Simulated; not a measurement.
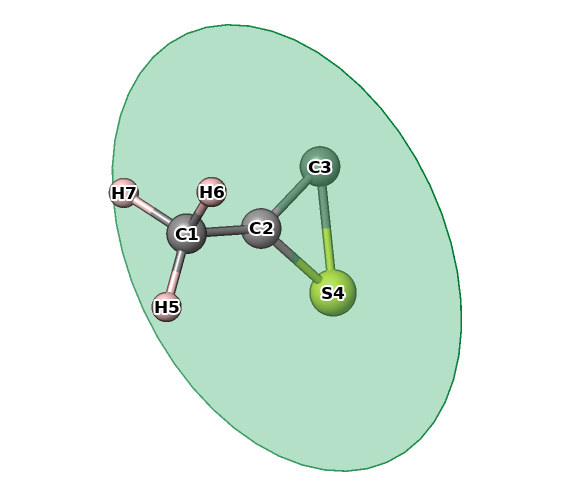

A disc through the centre of mass is drawn in. Depth is shown by fading: the farther an atom, the more it takes the colour of the background. The species has charge +1 and is a spin singlet. The computed structure is the end point of a PBE0-D4/def2-TZVP optimisation. No frequency run is at hand to confirm it as a minimum.

> Is the plane of the disc a mirror plane of the structure?

No. The point group is Cs, with 1 mirror plane, and this plane isn't one of its mirror planes.

Timing: a run of the PBE0-D4/def2-TZVP calculation behind this (7 atoms in its input) took 25 s on 2 threads of Arm Neoverse V1. The host was shared, so the time is rough. The program was a development build.
